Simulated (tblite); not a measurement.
## Geometry relaxation of C7H14S2Si

- system: C7H14S2Si
- method: GFN2-xTB geometry optimisation, gas phase (tblite 0.8.0)

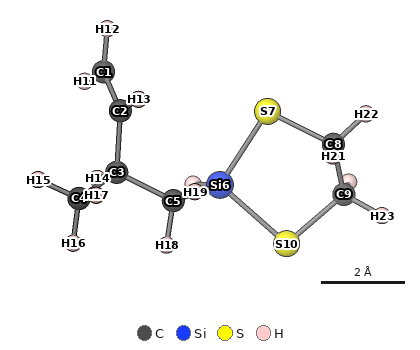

**Figure 1.** The structure as given in the input (ball-and-stick view, seen at a tilt; atoms are numbered from 1 in the order of the input). Bond lengths as drawn: C–C 1.33 to 1.54 Å, C–H 1.09 to 1.12 Å, C–S 1.83 Å, C–Si 1.86 Å, H–Si 1.48 Å and S–Si 2.15 to 2.16 Å.

The input:
```
{"job": {"xc": "GFN2-xTB", "basis": "xTB", "kind": "relax"}, "charge": 0, "multiplicity": 1}
C     -2.358400    -0.342400    -2.042300
C     -2.078400     0.340900    -0.932800
C     -1.854800    -0.315100     0.428200
C     -2.936200     0.210900     1.384200
C     -0.459900    -0.025500     0.999500
Si     0.970300    -0.880400     0.171100
S      1.699700     0.222700    -1.525800
C      3.205300     0.929300    -0.750700
C      3.885300    -0.098700     0.158700
S      2.714900    -0.717100     1.428600
H     -2.480600    -1.421100    -2.051400
H     -2.505200     0.179700    -2.982500
H     -1.982000     1.421600    -0.969000
H     -1.996200    -1.399000     0.334600
H     -3.945200     0.008900     1.012000
H     -2.849300    -0.288600     2.379100
H     -2.846000     1.287300     1.556500
H     -0.452000    -0.345800     2.043500
H     -0.277500     1.061900     1.013400
H      0.736200    -2.299500    -0.161900
H      2.918700     1.831600    -0.190300
H      3.883300     1.235500    -1.549700
H      4.739900     0.373400     0.677500
H      4.256200    -0.950800    -0.422700
```

The first line tells a small driver script what to run in tblite; the rest is the geometry in Å.

Command:
```bash
OMP_NUM_THREADS=1 python <driver script> task.json out
```

Output:
```
step      E/eV     max force
  0    -826.25759    0.917
  1    -826.31435    0.573
  2    -826.33299    0.507
  3    -826.34240    0.251
  4    -826.34880    0.174
  5    -826.35516    0.185
  6    -826.36038    0.196
  7    -826.36608    0.166
  8    -826.37082    0.118
  9    -826.37437    0.104
 10    -826.37699    0.108
 11    -826.37928    0.094
 12    -826.38125    0.107
 13    -826.38279    0.088
 14    -826.38399    0.098
 15    -826.38504    0.089
 16    -826.38602    0.063
 17    -826.38693    0.073
 18    -826.38787    0.079
 19    -826.38891    0.106
 20    -826.38999    0.095
 21    -826.39101    0.070
 22    -826.39191    0.069
 23    -826.39276    0.058
 24    -826.39354    0.055
 25    -826.39412    0.048
 26    -826.39453    0.043
 27    -826.39493    0.054
 28    -826.39549    0.069
 29    -826.39622    0.085
 30    -826.39705    0.079
 31    -826.39795    0.076
 32    -826.39899    0.079
 33    -826.40029    0.085
 34    -826.40173    0.090
 35    -826.40301    0.079
 36    -826.40415    0.095
 37    -826.40542    0.099
 38    -826.40681    0.081
 39    -826.40813    0.069
 40    -826.40925    0.071
 41    -826.41031    0.082
 42    -826.41148    0.077
 43    -826.41269    0.069
 44    -826.41372    0.062
 45    -826.41462    0.056
 46    -826.41560    0.071
 47    -826.41661    0.068
 48    -826.41746    0.053
 49    -826.41812    0.060
 50    -826.41874    0.058
 51    -826.41944    0.056
 52    -826.42015    0.055
 53    -826.42084    0.063
 54    -826.42154    0.082
 55    -826.42244    0.089
 56    -826.42346    0.074
 57    -826.42448    0.057
 58    -826.42492    0.055
 59    -826.42560    0.054
 60    -826.42606    0.050
 61    -826.42636    0.024
 62    -826.42636    0.024
 63    -826.42645    0.024
 64    -826.42662    0.030
 65    -826.42668    0.037
 66    -826.42676    0.033
 67    -826.42686    0.019
 68    -826.42692    0.024
 69    -826.42705    0.030
 70    -826.42716    0.031
 71    -826.42723    0.023
 72    -826.42729    0.023
 73    -826.42736    0.025
 74    -826.42745    0.029
 75    -826.42754    0.023
 76    -826.42761    0.018
 77    -826.42768    0.019
 78    -826.42776    0.027
 79    -826.42784    0.027
 80    -826.42790    0.017
 81    -826.42795    0.014
 82    -826.42799    0.014
 83    -826.42804    0.020
 84    -826.42808    0.018
 85    -826.42813    0.017
 86    -826.42817    0.019
 87    -826.42823    0.020
 88    -826.42830    0.019
 89    -826.42838    0.021
 90    -826.42847    0.021
 91    -826.42857    0.025
 92    -826.42866    0.024
 93    -826.42873    0.018
 94    -826.42879    0.020
 95    -826.42885    0.022
 96    -826.42893    0.025
 97    -826.42901    0.023
 98    -826.42907    0.013
 99    -826.42912    0.015
100    -826.42916    0.021
101    -826.42921    0.022
102    -826.42926    0.015
103    -826.42930    0.016
104    -826.42934    0.019
105    -826.42940    0.025
106    -826.42946    0.021
107    -826.42951    0.015
108    -826.42955    0.012
109    -826.42958    0.014
110    -826.42961    0.014
111    -826.42964    0.009
112    -826.42966    0.010
113    -826.42968    0.012
114    -826.42971    0.015
115    -826.42973    0.013
116    -826.42975    0.007
117    -826.42977    0.006
118    -826.42978    0.008
119    -826.42979    0.010
120    -826.42980    0.007
121    -826.42982    0.009
122    -826.42983    0.008
123    -826.42985    0.007
124    -826.42986    0.008
125    -826.42987    0.008
126    -826.42989    0.009
127    -826.42990    0.010
128    -826.42992    0.010
129    -826.42993    0.011
130    -826.42994    0.010
131    -826.42995    0.008
132    -826.42996    0.005
133    -826.42997    0.004
134    -826.42997    0.004
135    -826.42997    0.005
136    -826.42998    0.006
137    -826.42999    0.005
138    -826.42999    0.005
139    -826.43000    0.005
140    -826.43000    0.005
141    -826.43001    0.004
142    -826.43001    0.004
143    -826.43001    0.004
```

Trajectory as extended XYZ (Å, eV, eV/Å), 4 of the 12 frames kept, from step=0 to step=143:
```
24
Properties=species:S:1:pos:R:3:forces:R:3 step=0 energy=-826.25759
C    -2.3584   -0.3424   -2.0423    0.0450   0.4950   0.4630
C    -2.0784    0.3409   -0.9328    0.2470  -0.8780  -0.0900
C    -1.8548   -0.3151    0.4282   -0.4720   0.4870  -0.4500
C    -2.9362    0.2109    1.3842   -0.0720  -0.2490   0.8550
C    -0.4599   -0.0255    0.9995   -0.5170   0.4570   0.3790
Si    0.9703   -0.8804    0.1711    0.5620  -0.4450  -0.4900
S     1.6997    0.2227   -1.5258    0.1310   0.0760  -0.2360
C     3.2053    0.9293   -0.7507    0.1260  -0.1420   0.4560
C     3.8853   -0.0987    0.1587    0.0110   0.3890  -0.2110
S     2.7149   -0.7171    1.4286    0.2750   0.0730  -0.0010
H    -2.4806   -1.4211   -2.0514    0.0990   0.3140   0.0150
H    -2.5052    0.1797   -2.9825    0.0110  -0.2390   0.2060
H    -1.9820    1.4216   -0.9690    0.0110  -0.1980   0.0930
H    -1.9962   -1.3990    0.3346    0.1180   0.1180  -0.0780
H    -3.9452    0.0089    1.0120    0.2730   0.0200  -0.0580
H    -2.8493   -0.2886    2.3791   -0.0190   0.3210  -0.6940
H    -2.8460    1.2873    1.5565    0.0640  -0.1890  -0.1430
H    -0.4520   -0.3458    2.0435   -0.0890   0.0410   0.0820
H    -0.2775    1.0619    1.0134   -0.1710  -0.2080  -0.0150
H     0.7362   -2.2995   -0.1619    0.1210   0.3600  -0.0110
H     2.9187    1.8316   -0.1903   -0.0040  -0.3270  -0.0700
H     3.8833    1.2355   -1.5497   -0.1280  -0.1470  -0.0330
H     4.7399    0.3734    0.6775   -0.4600  -0.2540  -0.0930
H     4.2562   -0.9508   -0.4227   -0.1600   0.1250   0.1250
24
Properties=species:S:1:pos:R:3:forces:R:3 step=52 energy=-826.42015
C    -2.1059   -0.4167   -1.9747   -0.0200   0.0040   0.0310
C    -1.8920    0.2693   -0.8677    0.0290  -0.0030  -0.0210
C    -1.8682   -0.3178    0.5109   -0.0430  -0.0160  -0.0180
C    -3.0376    0.2037    1.3482   -0.0060   0.0150  -0.0170
C    -0.5370    0.0160    1.1885   -0.0270  -0.0240  -0.0320
Si    0.9153   -0.6726    0.1933    0.0310   0.0110  -0.0080
S     1.5554    0.5172   -1.4795   -0.0110  -0.0170  -0.0060
C     3.1929    0.9544   -0.7934    0.0060   0.0260   0.0060
C     3.7991   -0.1730    0.0063   -0.0250  -0.0290   0.0160
S     2.7075   -0.6474    1.3851   -0.0190  -0.0030   0.0250
H    -2.3143   -1.4746   -1.9500    0.0410   0.0050  -0.0170
H    -2.0914    0.0457   -2.9476   -0.0230  -0.0120   0.0480
H    -1.6968    1.3324   -0.9183   -0.0150   0.0000   0.0120
H    -1.9628   -1.4056    0.4352    0.0240  -0.0180  -0.0160
H    -3.9839   -0.0642    0.8834    0.0060   0.0110   0.0050
H    -3.0032   -0.2318    2.3445   -0.0270   0.0120   0.0080
H    -2.9935    1.2865    1.4418    0.0100   0.0100  -0.0120
H    -0.5325   -0.4067    2.1939    0.0350   0.0020   0.0010
H    -0.4578    1.1006    1.2965    0.0150   0.0020   0.0180
H     0.7054   -2.0221   -0.3220    0.0070  -0.0170   0.0210
H     3.0595    1.8363   -0.1683    0.0120   0.0470   0.0040
H     3.8203    1.2048   -1.6477    0.0190   0.0100   0.0020
H     4.7408    0.1420    0.4567   -0.0110  -0.0120  -0.0200
H     3.9691   -1.0567   -0.6076   -0.0100  -0.0040  -0.0290
24
Properties=species:S:1:pos:R:3:forces:R:3 step=91 energy=-826.42857
C    -2.0346   -0.4508   -1.9661    0.0030  -0.0100  -0.0160
C    -1.8942    0.2521   -0.8592    0.0140   0.0110   0.0180
C    -1.8802   -0.3249    0.5224    0.0010  -0.0040   0.0110
C    -3.0460    0.2314    1.3417   -0.0060  -0.0010   0.0040
C    -0.5488   -0.0037    1.2065   -0.0060   0.0020   0.0030
Si    0.9124   -0.6456    0.1960   -0.0220  -0.0080   0.0090
S     1.5253    0.6008   -1.4440    0.0050   0.0130  -0.0110
C     3.1908    0.9784   -0.7868    0.0050  -0.0020  -0.0020
C     3.7665   -0.1919   -0.0259    0.0090   0.0010  -0.0020
S     2.7036   -0.6256    1.3866    0.0030  -0.0020  -0.0050
H    -2.1581   -1.5212   -1.9475    0.0000  -0.0130   0.0120
H    -2.0341    0.0103   -2.9380    0.0040   0.0080  -0.0130
H    -1.7721    1.3256   -0.9099   -0.0090   0.0120   0.0060
H    -1.9857   -1.4122    0.4546    0.0100  -0.0070  -0.0030
H    -3.9927   -0.0154    0.8669   -0.0090   0.0010  -0.0010
H    -3.0392   -0.1919    2.3437   -0.0080   0.0020   0.0040
H    -2.9741    1.3139    1.4234    0.0060   0.0010  -0.0080
H    -0.5347   -0.4571    2.1987    0.0020   0.0090  -0.0070
H    -0.4737    1.0775    1.3498    0.0030  -0.0090   0.0010
H     0.7385   -1.9958   -0.3333   -0.0060  -0.0060   0.0000
H     3.1032    1.8554   -0.1452    0.0040  -0.0080   0.0020
H     3.8124    1.2216   -1.6478   -0.0040   0.0030  -0.0070
H     4.7439    0.0605    0.3838    0.0050   0.0060   0.0130
H     3.8597   -1.0716   -0.6628   -0.0040   0.0020  -0.0070
24
Properties=species:S:1:pos:R:3:forces:R:3 step=143 energy=-826.43001
C    -1.9682   -0.4663   -1.9569    0.0000   0.0010   0.0000
C    -1.9033    0.2501   -0.8511    0.0020  -0.0020   0.0010
C    -1.8907   -0.3202    0.5336    0.0000   0.0000   0.0010
C    -3.0535    0.2422    1.3521    0.0000   0.0010   0.0000
C    -0.5539    0.0036    1.2066   -0.0020   0.0000   0.0000
Si    0.8935   -0.6453    0.1796   -0.0020   0.0000   0.0030
S     1.5157    0.6180   -1.4454   -0.0020   0.0010   0.0010
C     3.1819    0.9813   -0.7820    0.0000   0.0000  -0.0010
C     3.7574   -0.2037   -0.0444    0.0000  -0.0010  -0.0010
S     2.6933   -0.6669    1.3584   -0.0010   0.0010   0.0000
H    -2.0325   -1.5421   -1.9312    0.0010   0.0020   0.0000
H    -1.9611   -0.0120   -2.9323   -0.0010  -0.0010  -0.0010
H    -1.8413    1.3290   -0.9040   -0.0010  -0.0030   0.0010
H    -1.9937   -1.4082    0.4710   -0.0010   0.0010   0.0000
H    -4.0021   -0.0022    0.8793    0.0010  -0.0020   0.0000
H    -3.0489   -0.1754    2.3566    0.0000  -0.0010  -0.0010
H    -2.9764    1.3249    1.4277    0.0010   0.0020  -0.0010
H    -0.5311   -0.4439    2.2009    0.0010   0.0010  -0.0010
H    -0.4756    1.0853    1.3427    0.0000  -0.0010   0.0010
H     0.6968   -1.9861   -0.3657    0.0030   0.0010   0.0000
H     3.0958    1.8452   -0.1230    0.0020  -0.0010   0.0020
H     3.8017    1.2413   -1.6395    0.0010   0.0010  -0.0010
H     4.7333    0.0409    0.3741   -0.0010   0.0010  -0.0010
H     3.8511   -1.0697   -0.6996    0.0010  -0.0010   0.0000
```

Summary:

```json
{"quantity": "outcome", "value": "converged"}
{"quantity": "total energy", "value": "−826.4300 eV"}
{"quantity": "hardware", "value": "1 CPU thread, shared host"}
{"quantity": "wall time", "value": "2.4 s"}
{"quantity": "peak memory", "value": "1 GiB"}
```

Hardware: one thread of AMD EPYC 7B13. The machine was shared with other jobs.
